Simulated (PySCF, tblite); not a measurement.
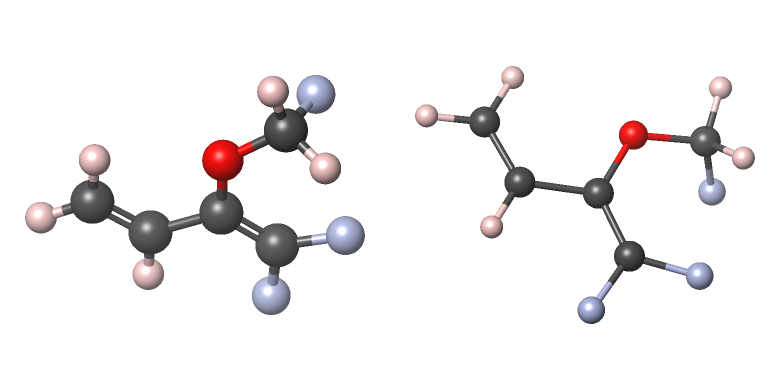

Two views of one molecule. Colours: carbon dark grey, oxygen red, fluorine light blue, hydrogen pink.

The computed structure is the end point of a GFN2-xTB optimisation. A GFN2-xTB frequency run at this geometry shows a minimum.

Identify the structure.

The molecule is C₅H₅F₃O. SMILES: `C=CC(OCF)=C(F)F`. It has no ring. Among its groups: ether, alkene, C–F bond. The point group is C1. Coordination: 4 C trigonal planar; 1 O bent; 1 C tetrahedral.

The parts below concern this one geometry. Atoms keep their numbers from picture to picture.

### Excitation

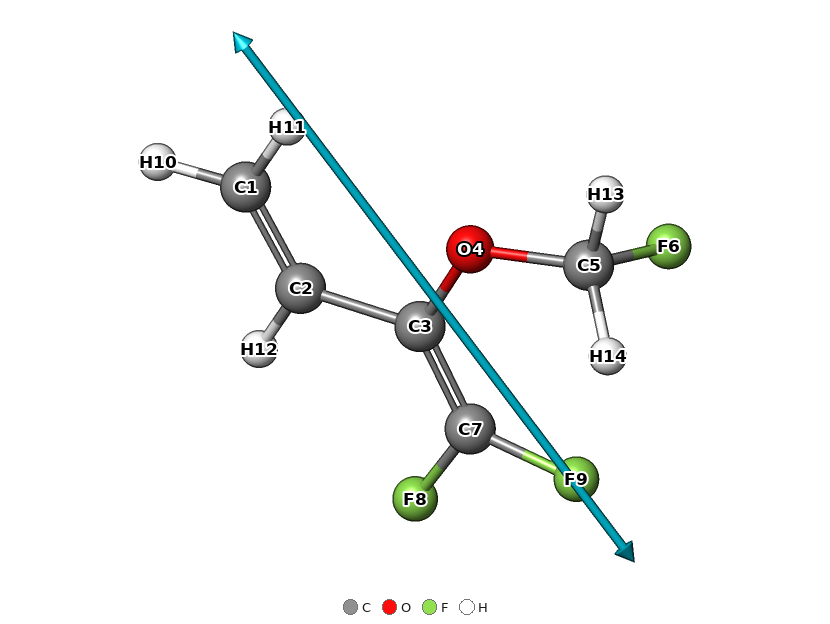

The double arrow shows the direction of the transition dipole to excited singlet state 1 (its length means nothing). A GFN2-xTB frequency run at this geometry shows a minimum. Method: TDDFT CAM-B3LYP/def2-SVPD, vertical, gas phase, core orbitals frozen in the response (PySCF 2.14.0).

**How is the transition polarised?**

Close to the long direction C1···F9.

**Where does the transition lie, and how strong is it?**

5.86 eV (212 nm), oscillator strength 0.51, mainly HOMO → LUMO (weight 0.97); transition dipole 4.79 D.

### Polarisability

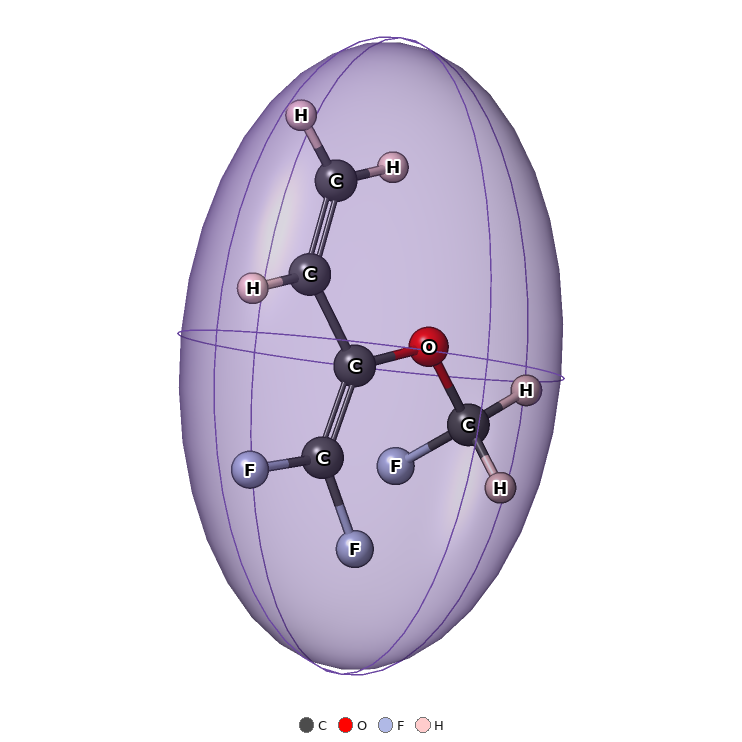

The ellipsoid shows the static dipole polarisability: its half-axes are proportional to the principal values. A GFN2-xTB frequency run at this geometry shows a minimum. Method: CAM-B3LYP/def2-SVPD (PySCF 2.14.0).

**How large and how anisotropic is the polarisability?**

Principal values 47.3, 68.9, 95.8 bohr³; mean 70.7 bohr³ (10.47 Å³); anisotropy 42.1 bohr³, so the longest axis is 2.03 times the shortest.

### Quadrupole coupling

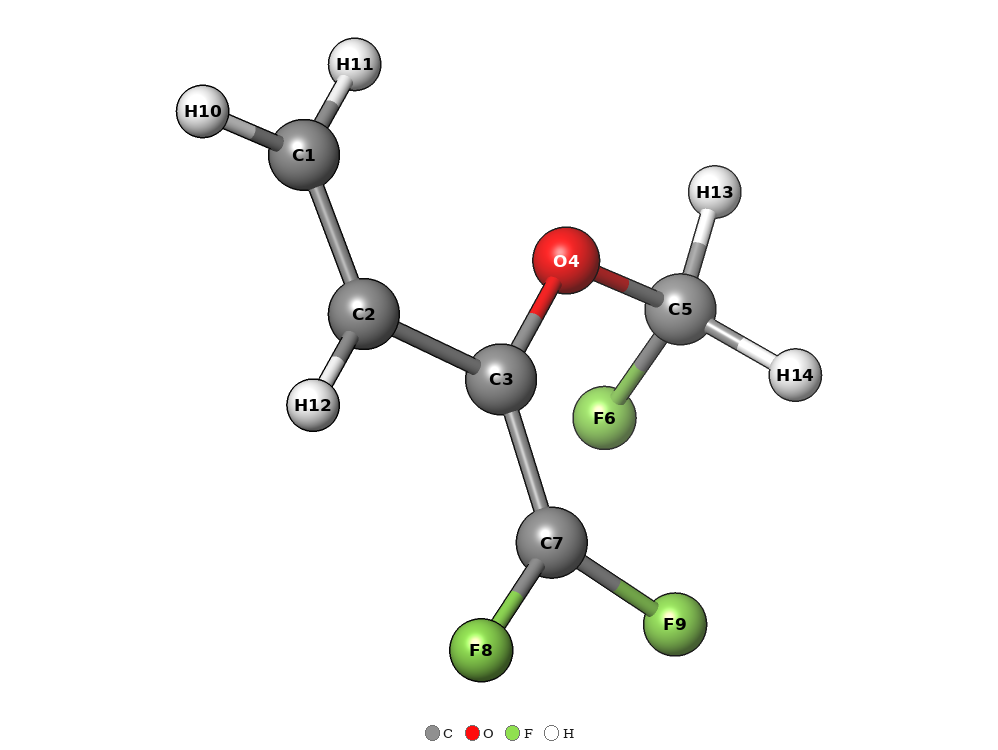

A GFN2-xTB frequency run at this geometry shows a minimum. Electric field gradients from the ground-state density, PBE0/pcSseg-1 (PySCF 2.14.0), non-relativistic apart from any core potentials.

Give the largest field-gradient component, the quadrupole coupling constant and the asymmetry for 17O at O4 (Q = −25.6 mb), 2H at H10 (Q = 2.86 mb), 2H at H11 (Q = 2.86 mb), 2H at H12 (Q = 2.86 mb), 2H at H13 (Q = 2.86 mb).

```csv
atom,V_zz (a.u.),e²qQ/h (MHz),η
O4,1.977,−11.89,0.70
H10,0.340,0.228,0.05
H11,0.335,0.225,0.04
H12,0.323,0.217,0.08
H13,0.279,0.187,0.05
```

### NMR shielding

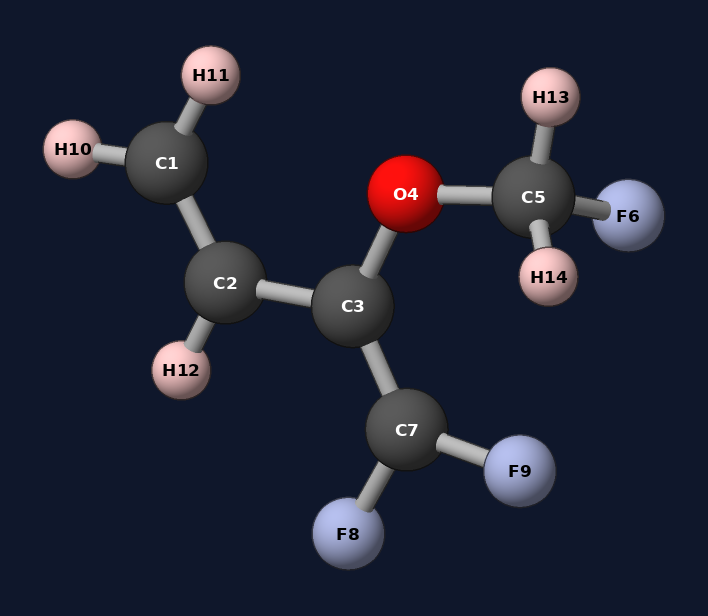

A GFN2-xTB frequency run at this geometry shows a minimum. Level of theory: GIAO PBE0/pcSseg-1 NMR shielding, non-relativistic, gas phase (PySCF 2.14.0). Principal shieldings σ11 ≤ σ22 ≤ σ33, span Ω = σ33 − σ11, skew κ = 3(σiso − σ22)/Ω.

Give the shielding tensors of the O atoms.

```tsv
atom	σ11	σ22	σ33	σiso	Ω	κ
O4	151.2	215.7	301.1	222.7	149.9	0.14
```

Shieldings and span in ppm.

Wall time of the runs with 14 atoms in the input: PBE0/pcSseg-1 NMR shielding in PySCF, 55 s; TDDFT CAM-B3LYP/def2-SVPD in PySCF, 1.8 min. They ran on one thread of Arm Neoverse N1. The times give a sense of scale, and aren't a controlled comparison. The hosts were shared, so the times are rough.
